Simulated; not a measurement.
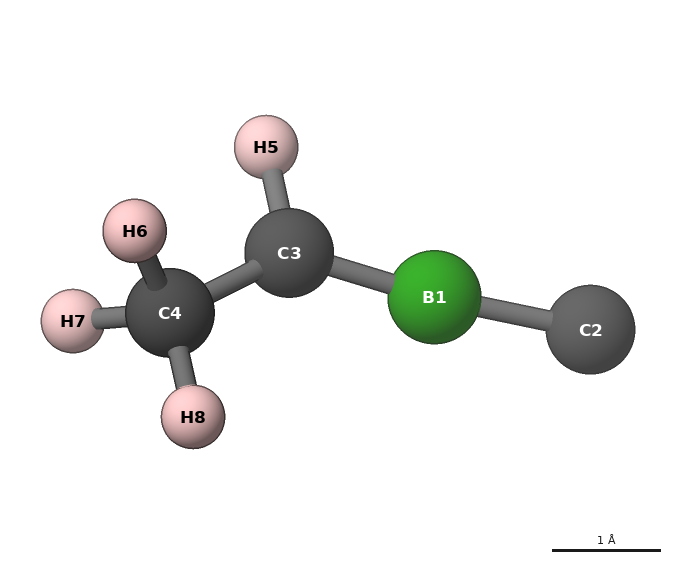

Orthographic view with a scale bar. State: charge +1, singlet. Computed geometry: PBE-D4/def2-SVP optimisation. No frequency run is at hand to confirm it as a minimum.

Give an XYZ file in the frame of the picture: x to the right, y up, z towards the viewer, origin at the mean of the atomic positions.

```xyz
8
C3H4B
B    1.54  -0.08  -0.58
C    2.99  -0.38  -0.98
C    0.19   0.33  -0.27
C   -0.92  -0.23   0.51
H   -0.02   1.31  -0.77
H   -1.25   0.54   1.26
H   -1.82  -0.30  -0.15
H   -0.70  -1.19   0.99
```

Run time: the calculation behind this (8 atoms in its input) took 12 s on 2 threads of Arm Neoverse V1. The host was shared with other jobs. The program was a development build.
